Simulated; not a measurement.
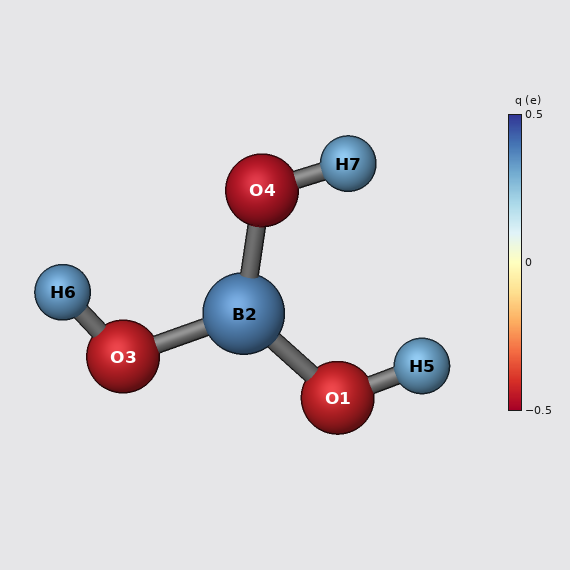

Atoms are coloured by their Mulliken charges. Computed geometry: PBE0-D4/def2-TZVP optimisation. No frequency run is at hand to confirm it as a minimum. Properties computed with RKS PBE0-D4/def2-TZVP.

Give the Mulliken charges atom by atom.

| atom | value (e) |
| --- | --- |
| O1 | −0.43 |
| B2 | 0.36 |
| O3 | −0.43 |
| O4 | −0.45 |
| H5 | 0.31 |
| H6 | 0.33 |
| H7 | 0.31 |

Mulliken values depend strongly on the basis set and can even reverse the polarity of a bond.

Run time: the PBE0-D4/def2-TZVP relaxation behind this (7 atoms in its input) took 24 s of wall time on 2 threads of Intel Xeon Platinum 8259CL. The host was shared, and the program was a development build.
